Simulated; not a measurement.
A series of calculations on CH$_{7}$NSi$_{2}$

### Relaxation

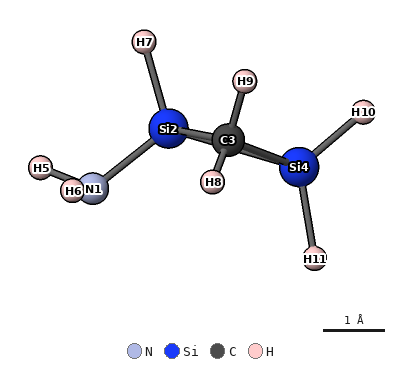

Starting structure of CH₇NSi₂. Style: ball-and-stick. Shown face on.

The run was meant to prepare an end point of a later path (torsion) calculation, from a guessed geometry; whether the relaxed structure still is that end point isn't judged here.

Theory: RKS r2SCAN/def2-SVP.

The input:
```yaml
crystal:
  periodic: [false, false, false]
  atoms:
    - { symbol: "N", position_ang: [-1.3447, 1.1674, -0.6852] }
    - { symbol: Si, position_ang: [0.1942, 0.6563, -0.5778] }
    - { symbol: C, position_ang: [0.2208, -0.3901, 0.8979] }
    - { symbol: Si, position_ang: [0.7984, -1.5301, -0.4206] }
    - { symbol: H, position_ang: [-1.4101, 2.1227, -1.1543] }
    - { symbol: H, position_ang: [-1.7804, 1.3661, 0.2331] }
    - { symbol: H, position_ang: [1.1698, 1.7772, -0.3599] }
    - { symbol: H, position_ang: [-0.65, -0.5912, 1.3939] }
    - { symbol: H, position_ang: [1.0355, -0.1362, 1.6691] }
    - { symbol: H, position_ang: [2.159, -1.9291, -0.3264] }
    - { symbol: H, position_ang: [-0.3272, -2.5699, -0.649] }
basis:
  gaussian: { orbitals: def2-SVP }
hamiltonian:
  xc: r2scan
relax:
  f_tol: 0.015
  max_steps: 40
output:
  orbitals: {}
```

Launched with:
```bash
dft run input.yaml --threads 2 --pin off --max-ram 3072MiB --backend cpu --events-out ev --progress --plain --runs-dir out
```

**Predict the outcome.**

H5 moves most after the best rigid fit: 0.89 Å. Largest moves by element: H 0.89 Å, Si 0.35 Å, C 0.31 Å, N 0.15 Å. Near-neighbour distances that change, for instance: N1–Si2 1.625 → 1.730 Å, Si2–C3 1.809 → 1.897 Å, C3–Si4 1.836 → 1.919 Å, C3–H8 1.022 → 1.100 Å. Bond angles that change, for instance: N1–Si2–C3 104.5° → 115.2°, H5–N1–H6 101.1° → 110.5°, C3–Si4–H11 107.1° → 115.6°. After 10 accepted moves (13 points after the start) the energy has fallen by 26.2 kcal/mol. Largest force component: 4.3 eV/Å at the start, 0.011 eV/Å at the end. The line search rejected the trial steps at points 7, 8, 11 of the run, counted from 0. The run took 78 s on 2 threads of Arm Neoverse N1 (shared host), peak memory 0.16 GiB.

Final geometry:

```xyz
11

N    -1.3938    1.2983   -0.6213
Si    0.2125    0.7750   -0.2494
C     0.3466   -0.4724    1.1731
Si    0.7122   -1.4190   -0.4555
H    -1.6703    1.3913   -1.5940
H    -1.8339    2.0192   -0.0546
H     1.3131    1.7882   -0.2578
H    -0.5918   -0.7449    1.6777
H     1.1717   -0.3631    1.8912
H     2.1098   -1.9059   -0.6294
H    -0.3107   -2.4236   -0.8592
```

After the run, drawn alike:

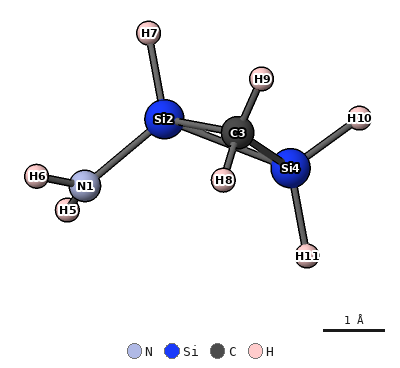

### Relaxation

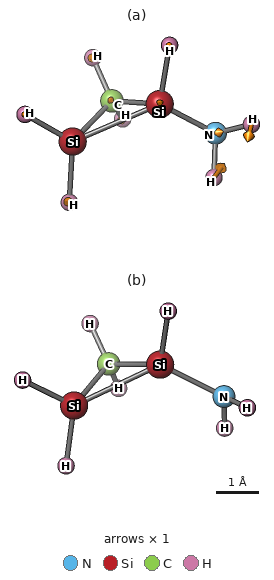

The structure of CH$_{7}$NSi$_{2}$ before (top) and after (bottom) a relaxation, at one scale. The orange arrows give the displacements, at their true length.

The picture is a ball-and-stick view, seen face on.

The run was meant to prepare an end point of a later path (torsion) calculation, from a guessed geometry; whether the relaxed structure still is that end point isn't judged here.

Method: RKS r2SCAN/def2-SVP. (no spin polarisation; force threshold 0.015 eV/Å; at most 40 steps)

### What changed between the two?

After 13 accepted moves (15 points after the start) the energy has fallen by 1.113 eV. The largest force component goes from 4.4 to 0.013 eV/Å. The line search rejected the trial steps at points 10, 14 of the run, counted from 0. An H atom moves most after the best rigid fit: 0.72 Å. By element the largest moves are H 0.72 Å, N 0.28 Å, C 0.17 Å, Si 0.16 Å. Some distances before and after: N–Si 1.625 → 1.734 Å, C–Si 1.836 → 1.936 Å, C–H 1.022 → 1.101 Å, H–Si 1.421 → 1.493 Å. Among the angles between lasting bonds that change: N–Si–C 104.5° → 116.9°, H–Si–H 121.1° → 112.0°, C–Si–H 107.7° → 116.8°. Cost: 88 s on 2 threads of Arm Neoverse N1, on a shared host, peak memory 0.15 GiB.

### Path

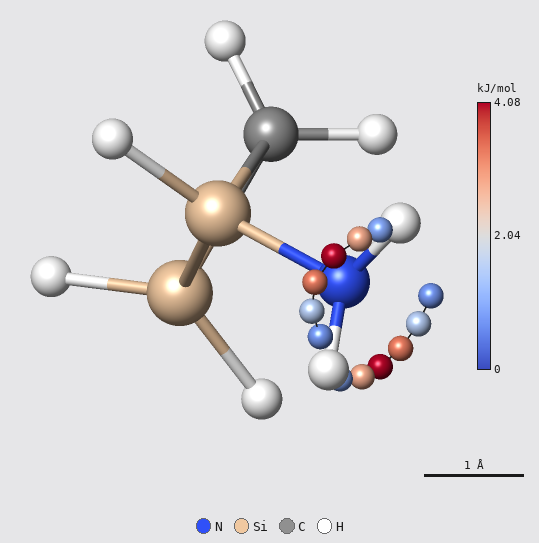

NEB run on CH₇NSi₂. Images are numbered from 0 (start) to 6 (end). The start is drawn whole; smaller spheres mark the moving atoms (H) in the later images, joined by lines and coloured by the energy of the image relative to the start. A ball-and-stick model, seen from a free direction.

Level of theory: RKS r2SCAN/def2-SVP. Run with 5 movable images; climbing image; force threshold 0.03 eV/Å; iteration limit 60; starting path through a guess of the saddle point.

> What moves, how far, and at what cost in energy?

The motion is a rotation about the N–Si bond by about 115°. No bond forms or breaks between the ends. Among the angles between lasting bonds that change up to the highest image: N–Si–H 118.5° → 110.4°, N–Si–Si 118.7° → 126.2°. The highest point, image 3, lies 4.08 kJ/mol above the start and 3.30 kJ/mol above the end; the end is at +0.78 kJ/mol relative to the start. The band converged in 11 iterations. The largest component of the band force went from 27 to 0.03 eV/Å. The climbing image converged on the top of the path. Its vibrational analysis gives one imaginary mode (172i cm⁻¹), as a transition state must have.
